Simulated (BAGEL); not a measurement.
# B3LYP/def2-SVP (density fitting with qzvpp-jkfit) run of GaH2SBr (SMILES [SH][GaH][Br])

Aim: the energy change on altering one bond length of GaH2SBr at B3LYP/def2-SVP (density fitting with qzvpp-jkfit), from 2 runs. 

Program for the calculation: BAGEL 1.2.2.

2 further runs of the same task are left out: 1 that didn't finish, 1 set aside as unsound or not needed.

### Step 1. The system as given

GaH2SBr has 5 atoms, charge 0, and is taken as a singlet. As SMILES, `[SH][GaH][Br]`. The shape comes from GFN2-xTB, which is rough for such elements, and wasn't checked as a minimum. This is one conformer, not always the lowest.

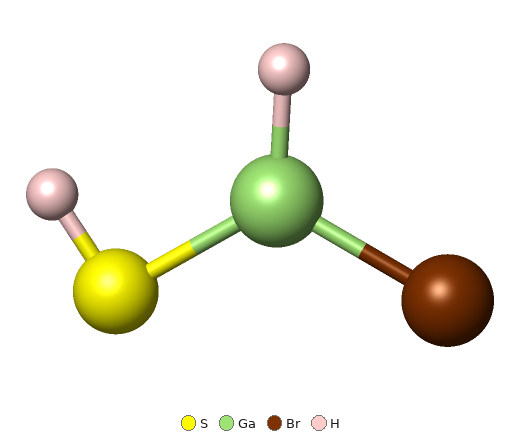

Viewed from a chosen angle; sulfur yellow, gallium green, bromine brown, hydrogen pink.

### Step 2. A single-point energy at B3LYP/def2-SVP (density fitting with qzvpp-jkfit)

File dft.json:

```json
{ "bagel" : [

{
  "title" : "molecule",
  "basis" : "svp",
  "df_basis" : "qzvpp-jkfit",
  "angstrom" : true,
  "geometry" : [
    { "atom" : "S", "xyz" : [      -1.599360,      -0.436790,      -0.485620 ] },
    { "atom" : "Ga", "xyz" : [       0.473260,      -0.029060,       0.196350 ] },
    { "atom" : "Br", "xyz" : [       1.765040,      -1.724230,       1.004850 ] },
    { "atom" : "H", "xyz" : [      -1.797130,       0.816140,      -0.894170 ] },
    { "atom" : "H", "xyz" : [       1.158200,       1.373940,       0.178590 ] }
  ]
},

{ "title" : "ks", "xc_func" : "b3lyp" },

{ "title" : "print", "file" : "orbitals.molden", "orbitals" : true }

]}
```

Run with:

```sh
BAGEL_NUM_THREADS=1 BAGEL dft.json > dft.out
```

The log of the run:

```text
* using 1 threads per process

  ===============================================================
  ===============================================================

  *** Geometry ***

  { "atom" : "S", "xyz" : [     -3.022352,     -0.825413,     -0.917689 ] },
  { "atom" : "Ga", "xyz" : [      0.894332,     -0.054915,      0.371048 ] },
  { "atom" : "Br", "xyz" : [      3.335442,     -3.258322,      1.898891 ] },
  { "atom" : "H", "xyz" : [     -3.396084,      1.542281,     -1.689736 ] },
  { "atom" : "H", "xyz" : [      2.188681,      2.596370,      0.337486 ] },

  Number of auxiliary basis functions:      696

  Since a DF basis is specified, we compute 2- and 3-index integrals:
    o Being stored without compression. Storage requirement is 0.047 GB

  Number of basis functions:       92
  Number of electrons      :       84

    * METHOD: MOLECULE                             0.53

  *** Kohn-Sham DFT ***

    * Removing 7734 points whose weight is below 1.00e-10
    * Grid points: 66796

  === Nuclear Repulsion ===
   481.4177893980

       - DIIS with orbital gradients will be used.

  === KS iteration (b3lyp / svp) ===
      0      -4791.45214809          0.12566207           0.57
      1      -4347.95251556          0.25099438           0.53
      2      -4616.14628095          0.10049501           0.54
      3      -4685.24620265          0.14921947           0.54
      4      -4863.55925524          0.12121487           0.53
      5      -4881.30396810          0.07898210           0.54
      6      -4895.00731279          0.04572047           0.54
      7      -4885.52406909          0.09597784           0.55
      8      -4862.55095614          0.12757370           0.53
      9      -4895.50452892          0.04207729           0.53
     10      -4897.71933612          0.01319663           0.53
     11      -4897.86573438          0.00686113           0.53
     12      -4897.89942661          0.00183429           0.53
     13      -4897.90161509          0.00049370           0.54
     14      -4897.90172248          0.00014506           0.54
     15      -4897.90173739          0.00003182           0.53
     16      -4897.90173834          0.00000675           0.53
     17      -4897.90173837          0.00000131           0.53
     18      -4897.90173837          0.00000054           0.53
     19      -4897.90173837          0.00000011           0.53
     20      -4897.90173837          0.00000005           0.53
     21      -4897.90173837          0.00000004           0.52
     22      -4897.90173837          0.00000001           0.53
    * SCF iteration converged.

    * Permanent dipole moment:
           (    0.216129,    -0.729336,     0.246412) a.u.

    * METHOD: KS                                  12.56

    * METHOD: PRINT                                0.01

  ===============================================================
```

Wall time 14 s (1 thread of Arm Neoverse V2, shared host); peak memory 0.38 GiB.

### Step 3. The distorted shape, same level

File input.json:

```json
{ "bagel": [

{
  "title": "molecule",
  "basis": "svp",
  "df_basis": "qzvpp-jkfit",
  "angstrom": "true",
  "geometry": [
    { "atom": "S", "xyz": [   -1.702113,   -0.647265,   -0.482956 ] },
    { "atom": "Ga", "xyz": [    0.370507,   -0.239535,    0.199014 ] },
    { "atom": "Br", "xyz": [    1.662287,   -1.934705,    1.007514 ] },
    { "atom": "H", "xyz": [   -1.899883,    0.605665,   -0.891506 ] },
    { "atom": "H", "xyz": [    1.158200,    1.373940,    0.178590 ] }
  ]
},
{ "title": "ks", "xc_func": "b3lyp" },
{ "title": "print", "file": "orbitals.molden", "orbitals": "true" }

]}
```

Run with:

```sh
BAGEL_NUM_THREADS=1 BAGEL input.json > input.out
```

The log of the run:

```text
* using 1 threads per process

  ===============================================================
  ===============================================================

  *** Geometry ***

  { "atom" : "S", "xyz" : [     -3.216527,     -1.223154,     -0.912655 ] },
  { "atom" : "Ga", "xyz" : [      0.700157,     -0.452656,      0.376082 ] },
  { "atom" : "Br", "xyz" : [      3.141267,     -3.656063,      1.903926 ] },
  { "atom" : "H", "xyz" : [     -3.590259,      1.144541,     -1.684702 ] },
  { "atom" : "H", "xyz" : [      2.188681,      2.596370,      0.337486 ] },

  Number of auxiliary basis functions:      696

  Since a DF basis is specified, we compute 2- and 3-index integrals:
    o Being stored without compression. Storage requirement is 0.047 GB

  Number of basis functions:       92
  Number of electrons      :       84

    * METHOD: MOLECULE                             0.51

  *** Kohn-Sham DFT ***

    * Removing 7566 points whose weight is below 1.00e-10
    * Grid points: 66964

  === Nuclear Repulsion ===
   479.5960131280

       - DIIS with orbital gradients will be used.

  === KS iteration (b3lyp / svp) ===
      0      -4791.60783976          0.12531065           0.55
      1      -4344.15686735          0.22319642           0.52
      2      -4616.28788768          0.10095807           0.52
      3      -4687.55897298          0.13831999           0.52
      4      -4878.67177719          0.10333671           0.52
      5      -4895.21282598          0.06064894           0.53
      6      -4886.29644943          0.08040642           0.52
      7      -4882.78579810          0.10689835           0.53
      8      -4890.41421480          0.06937275           0.52
      9      -4897.78497650          0.01151637           0.52
     10      -4897.83409703          0.00797445           0.52
     11      -4897.87955950          0.00398056           0.52
     12      -4897.89053325          0.00096212           0.52
     13      -4897.89104125          0.00024794           0.53
     14      -4897.89108960          0.00005807           0.53
     15      -4897.89109189          0.00001343           0.52
     16      -4897.89109194          0.00000928           0.53
     17      -4897.89109200          0.00000079           0.53
     18      -4897.89109200          0.00000061           0.52
     19      -4897.89109200          0.00000009           0.52
     20      -4897.89109200          0.00000005           0.52
     21      -4897.89109200          0.00000001           0.51
    * SCF iteration converged.

    * Permanent dipole moment:
           (    0.289939,    -0.577520,     0.244306) a.u.

    * METHOD: KS                                  11.78

    * METHOD: PRINT                                0.01

  ===============================================================
```

It took 13 s on 1 thread of Arm Neoverse V2, shared host; peak memory 0.38 GiB.

### Step 4. What came out

At B3LYP/def2-SVP (density fitting with qzvpp-jkfit):

| quantity | value |
| --- | --- |
| first shape: total energy | -4897.90174 Eh |
| first shape: dipole moment | 2.03 D |
| first shape: HOMO energy | -7.56 eV |
| first shape: LUMO energy | -1.61 eV |
| first shape: HOMO–LUMO gap | 5.95 eV |
| distorted shape: total energy | -4897.89109 Eh |
| distorted shape: dipole moment | 1.76 D |
| distorted shape: HOMO energy | -7.65 eV |
| distorted shape: LUMO energy | -1.62 eV |
| distorted shape: HOMO–LUMO gap | 6.02 eV |
| energy change with the Ga2–H5 bond stretched from 1.561 to 1.796 Å | 0.290 eV |

What this shows: With the Ga2–H5 bond stretched from 1.561 to 1.796 Å the energy rises by 0.29 eV (28.0 kJ/mol). The first shape isn't relaxed at this level, so the change isn't measured from a minimum.
